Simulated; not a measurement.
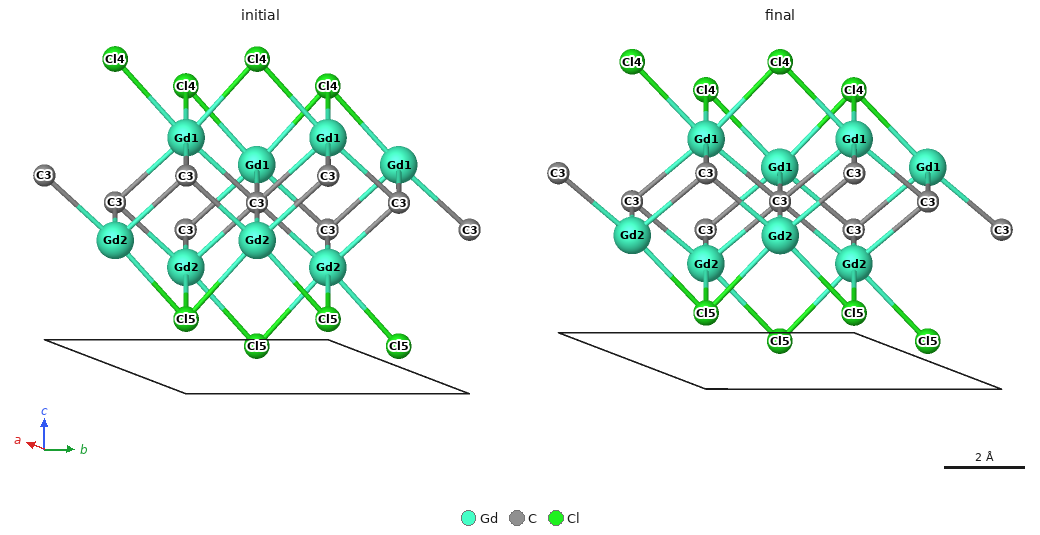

The structure of a slab of composition Gd$_{2}$CCl$_{2}$ (coarse preliminary run) before (left) and after (right) a relaxation, at one scale.

A ball-and-stick model of the 2 × 2 repeat of the cell, outlined in the plane, without the vacuum, seen from a free direction.

These are results of DFT PBE+D3(BJ), scalar-relativistic, plane waves, PAW, not measurements.

Input
```yaml
crystal:
  lattice:
    - [3.58408, 0.0, 0.0]
    - [-1.79204, 3.1039043292, 0.0]
    - [0.0, 0.0, 34.0]
  atoms:
    - { symbol: Gd, position: [0.3333333333, 0.6666666667, 0.5425068641], spin: 7.55 }
    - { symbol: Gd, position: [0.6666666667, 0.3333333333, 0.4574931359], spin: 7.55 }
    - { symbol: C, position: [0.0, 0.0, 0.5], spin: -0.16 }
    - { symbol: Cl, position: [0.6666666667, 0.3333333333, 0.5955464014] }
    - { symbol: Cl, position: [0.3333333333, 0.6666666667, 0.4044535986] }
  periodic: [true, true, false]
basis:
  ecutwfc: 420
kpoints:
  mp_grid: { grid: [6, 6, 1] }
hamiltonian:
  xc: pbe
  dispersion: d3bj
scf:
  occupations: { method: gaussian, width: 0.1 }
  lower_state_search: "off"
output:
  forces: true
  stress: true
  eigenvalues: true
  populations: true
magnetization:
  spin_polarized: true
relax:
  adjacent_minimum: "off"
  f_tol: 0.05
  max_steps: 80
  cell: { stress_2d_tol: 0.02 }
```

Launched with:
```bash
dft run input.yaml --threads 4 --pin off --max-ram 10240MiB --backend cpu --events-out ev --progress --plain --runs-dir out
```

Q: Describe what moved and what it gained.

A: The largest moves relative to the cell and the layer's centre, 0.12 Å, are those of Cl4 and Cl5. Cl5 goes along the normal (+c). By element the largest moves are Cl 0.12 Å, Gd 0.08 Å. C stays in place. In the plane the drawn cell goes a 7.168 → 7.473 Å (+4.3 %), b 7.168 → 7.473 Å (+4.3 %). Some distances before and after: Gd1–Gd1 3.584 → 3.737 Å, Gd1–Gd2 3.555 → 3.484 Å, Gd1–Cl4 2.745 → 2.784 Å, Gd1–C3 2.524 → 2.555 Å. Bond angles that change, for instance: C3–Gd2–C3 90.5° → 94.0°, Gd1–C3–Gd1 90.5° → 94.0°, Gd1–C3–Gd2 89.5° → 86.0°. After 5 accepted moves (8 points after the start) the energy has fallen by 0.225 eV per cell of the calculation. The largest force component goes from 0.87 to 0.00043 eV/Å. The line search rejected the trial step at point 1 of the run. At 2 points the geometry stayed and the basis and grid were re-selected for the new cell (energy shift of 5.5 meV per cell of the calculation at most each time). The program noted that it reset the height of the cell.

Run time: the PBE+D3(BJ) cell relaxation behind this (5 atoms in its input) took 45 s (wall time) on 4 threads of Arm Neoverse V2, with a peak memory of 1 GiB. The host was shared, and the program was a development build.
